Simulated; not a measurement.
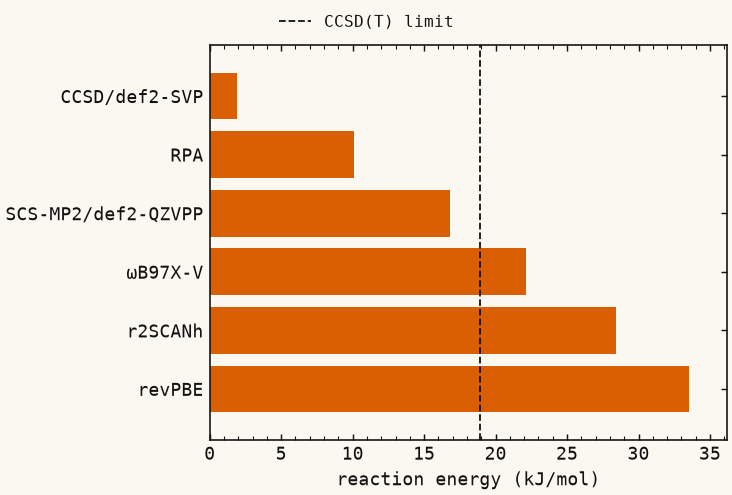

Electronic reaction energy of HfHSF₃ ([F][Hf]([F])([F])[SH]) + C₃H₉N (CCNC) → C₃H₈F₃HfN (CC[N](C)[Hf]([F])([F])[F]) + H₂S (S) (SMILES in brackets) at several levels (functionals in def2-TZVPP unless a basis is named), isolated molecules at PBE0-D4 triple-zeta geometries, minima by their frequencies, no zero-point or thermal terms. The line is frozen-core CCSD(T) at the basis limit (MP2 extrapolated from triple and quadruple zeta, plus CCSD(T) less MP2 in a smaller set). RPA holds a correlation term that converges slowly with the basis, so part of the distance to the limit is basis error. No dispersion term is added to r2SCANh and revPBE. The distance of CCSD/def2-SVP and SCS-MP2/def2-QZVPP to the limit includes basis error. Core potentials past Kr. The limit lies 4.7 kJ/mol from CCSD(T)/def2-TZVPP, so the line itself is uncertain by a part of that.

Which level comes closest to the line (CCSD(T) limit), and which misses most?

Closest SCS-MP2/def2-QZVPP (16.8 kJ/mol), against 18.9 kJ/mol; farthest CCSD/def2-SVP (1.9 kJ/mol).

What range do the values span, the line included?

From 1.9 kJ/mol (CCSD/def2-SVP) to 33.5 kJ/mol (revPBE).

Known limits of this run: outer-core shells are correlated without core-valence functions, which makes the correlated values less sure; spin-orbit coupling is left out, and with Hf it can shift these values; one conformer of each flexible molecule.
